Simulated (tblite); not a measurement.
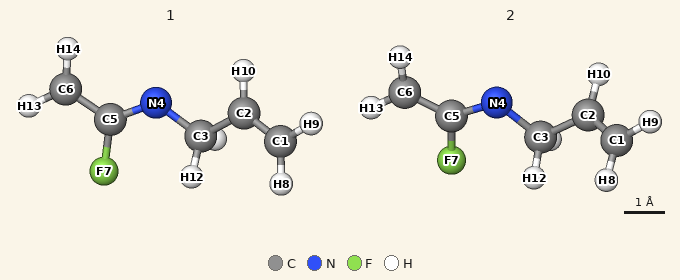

Two geometries of C5H7FN (multiplicity 2), drawn at one scale. One is the start of a relaxation, the other its converged end. A ball-and-stick model, seen at a tilt.

All numbers below come from GFN2-xTB geometry optimisation, gas phase in tblite 0.8.0. 

Which one is relaxed?

Answer. Structure 1 is the relaxed one. The atom that moves furthest after the best rigid fit is an H atom (0.66 Å). Largest moves by element: H 0.66 Å, F 0.51 Å, N 0.25 Å, C 0.21 Å. Some distances before and after: C–N 1.341 → 1.285 Å, C–C 1.332 → 1.372 Å, C–N 1.452 → 1.418 Å, C–H 1.102 → 1.080 Å. Among the angles between lasting bonds that change: C–N–C 114.1° → 121.8°, N–C–H 113.9° → 107.7°, C–C–N 106.8° → 110.8°. Among other motions, groups turn about C–C by about 30°, C–N by about 20°. The energy falls by 21.2 kJ/mol in 78 geometry steps.

Time and hardware: the GFN2-xTB geometry optimisation behind this (14 atoms in its input) took 0.37 s on one thread of Arm Neoverse V1, with a peak memory of 0.18 GiB. The host was shared with other jobs.
